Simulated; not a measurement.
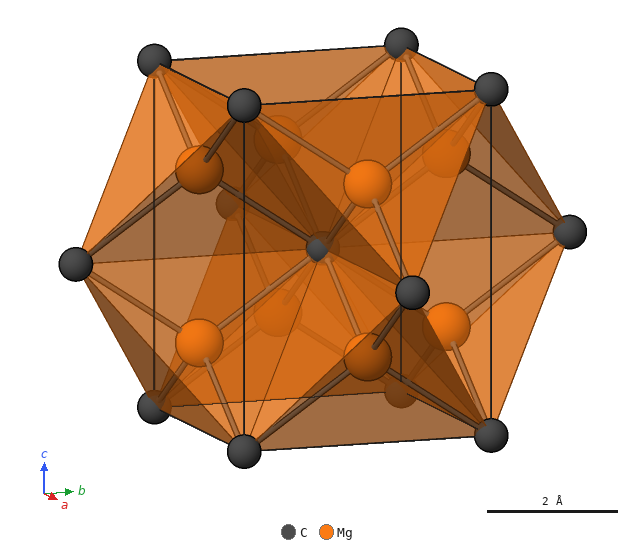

Polyhedral representation of a periodic structure, projected slightly off an axis. Lines trace the edges of the conventional unit cell. A few atoms beyond the faces are included.

Mg2C, space group I4/mmm (No. 139), a = 4.063 Å, b = 4.063 Å, c = 5.440 Å, α = 90.00°, β = 90.00°, γ = 90.00°. Starting structure: a structure type filled with these elements by a generator (whether the compound takes this form wasn't checked). The cell was then strained or its atoms displaced on purpose. The program was used for an electronic-structure calculation on it.

This one geometry was computed with an electronic-structure code (DFT, plane waves, PAW) at three levels of theory: r2SCAN, PBE and HSE06. It was relaxed with r2SCAN and then strained.

Which level gives the highest pressure at this volume, and what does that say about its equilibrium volume?

Answer. Highest: PBE (-7.2 GPa), which points to the largest equilibrium volume. Lowest, with the smallest volume: r2SCAN (-9.1 GPa) and HSE06 (-9.6 GPa). Levels within 0.5 GPa of each other can't be told apart.

How does the band gap change with the level of theory?

Answer. PBE: a gap of 0.48 eV, indirect; r2SCAN: a gap of 0.82 eV, indirect; HSE06: a gap of 1.07 eV, indirect.

Collect the results in a table.

Answer.
| level | cutoff (eV) | k-mesh of the run's cell | gap (eV) | pressure (GPa) |
| --- | --- | --- | --- | --- |
| r2SCAN | 500 | 8×8×8 | 0.82 | -9.1 |
| PBE | 420 | 8×8×8 | 0.48 | -7.2 |
| HSE06 | 420 | 6×6×6 | 1.07 | -9.6 |

Gaps are taken on the k-mesh, the band path or extra points of each run.

Wall times with 3 atoms in the input: PBE single point, 1.4 s; r2SCAN single point, 3 s; HSE06 single point, 43 s. They ran on 4 threads of Arm Neoverse N1. Launch command: `dft run input.yaml --threads 4 --pin off --max-ram 3686MiB --backend cpu --events-out ev --progress --plain --runs-dir out`. This isn't a like-for-like benchmark. The hosts were shared, so the times are rough. The program was a development build.
